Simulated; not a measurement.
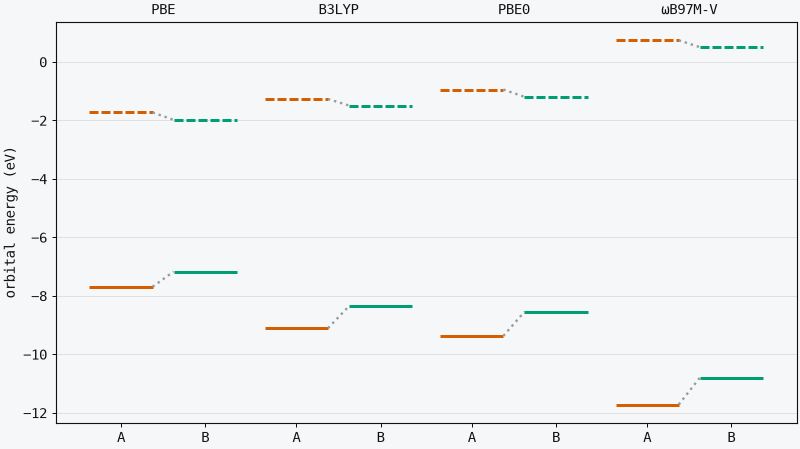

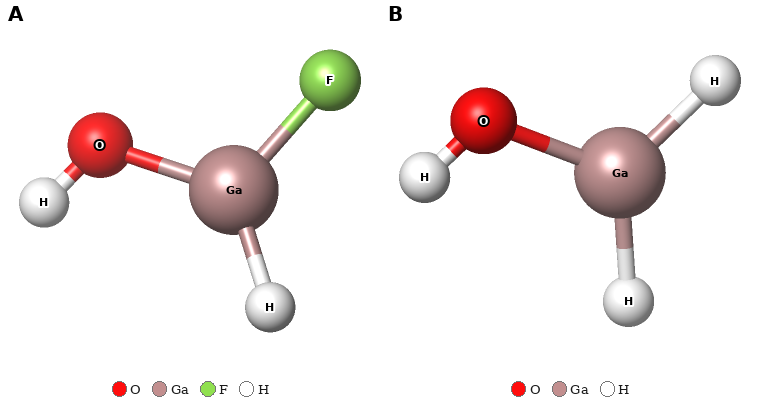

One change: A, GaH₂OF (SMILES [OH][GaH][F]), becomes B, GaH₃O (SMILES [OH][GaH2]). F on Ga is replaced by H. HOMO (solid) and LUMO (dashed) computed in def2-TZVPP at PBE0-D4/def2-TZVP geometries, both minima by their frequencies, gas phase. Empty levels above zero depend strongly on the basis.

What does the change do to HOMO and LUMO?

PBE: the HOMO rises by 0.52 eV, the LUMO falls by 0.25 eV, and the separation goes from 5.96 to 5.19 eV. B3LYP: the HOMO rises by 0.76 eV, the LUMO falls by 0.22 eV, and the separation goes from 7.84 to 6.86 eV. PBE0: the HOMO rises by 0.82 eV, the LUMO falls by 0.25 eV, and the separation goes from 8.42 to 7.35 eV. ωB97M-V: the HOMO rises by 0.92 eV, the LUMO falls by 0.23 eV, and the separation goes from 12.46 to 11.31 eV.

Do the functionals agree on the effect?

They agree on the direction for both levels; the HOMO shift lies between 0.52 and 0.92 eV and the LUMO shift between −0.25 and −0.22 eV, while the separations themselves differ by up to 6.5 eV between functionals.
